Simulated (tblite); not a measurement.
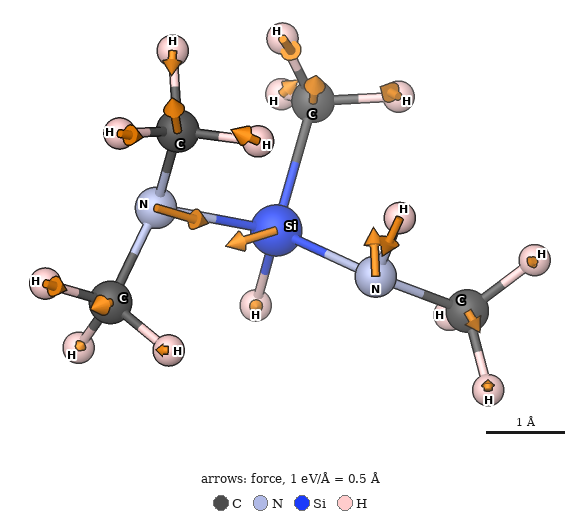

Starting geometry of C$_{4}$H$_{14}$N$_{2}$Si with the computed forces as orange arrows. Style: ball-and-stick. Shown at a tilt.

Method: GFN2-xTB geometry optimisation, gas phase in tblite 0.8.0. 

What follows when this structure is relaxed?

It isn't relaxed: the largest force vector, on an N atom, is 1.75 eV/Å. The final displacements have little in common with the starting forces (cosine between the two patterns 0.23). An H atom moves most after the best rigid fit: 2.20 Å. Largest moves by element: H 2.20 Å, C 0.86 Å, N 0.71 Å, Si 0.21 Å. Some distances before and after: N–Si 1.804 → 1.723 Å, N–Si 1.771 → 1.724 Å, C–H 1.122 → 1.086 Å, H–N 1.044 → 1.009 Å. Among the angles between lasting bonds that change: Si–N–C 106.8° → 121.3°, C–N–Si 111.9° → 122.3°, N–Si–N 111.8° → 103.9°. Among other motions, groups turn about C–N by about 40°, C–Si by about 25°, N–Si by about 20°. The energy falls by 0.964 eV in 235 geometry steps.

Time and hardware: the GFN2-xTB geometry optimisation behind this (21 atoms in its input) needed 3 s of wall time on one thread of Arm Neoverse N1, with a peak memory of 0.18 GiB. The host was shared with other jobs.
